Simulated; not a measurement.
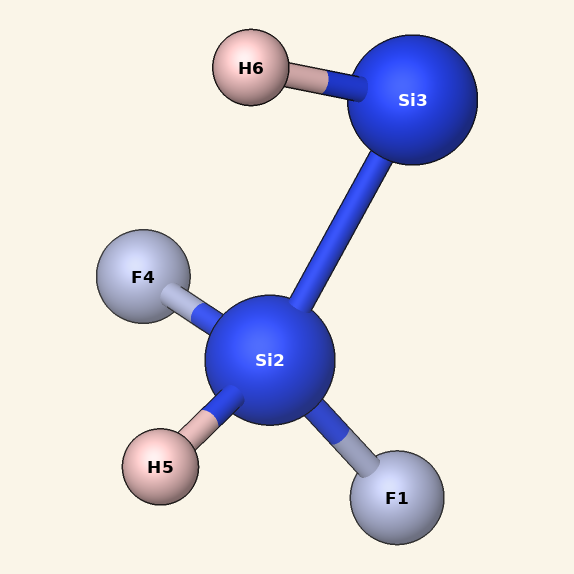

Atoms carry their numbers in the input. Computed geometry: PBE-D4/def2-SVP optimisation. No frequency run is at hand to confirm it as a minimum.

List the bonds and their lengths.

```tsv
bond	length (Å)
F1–Si2	1.638
Si2–Si3	2.400
Si2–F4	1.647
Si2–H5	1.506
Si3–H6	1.550
```

The run behind this (6 atoms in its input) needed 14 s of wall time on 2 threads of Arm Neoverse V2. The host was shared, and the program was a development build.
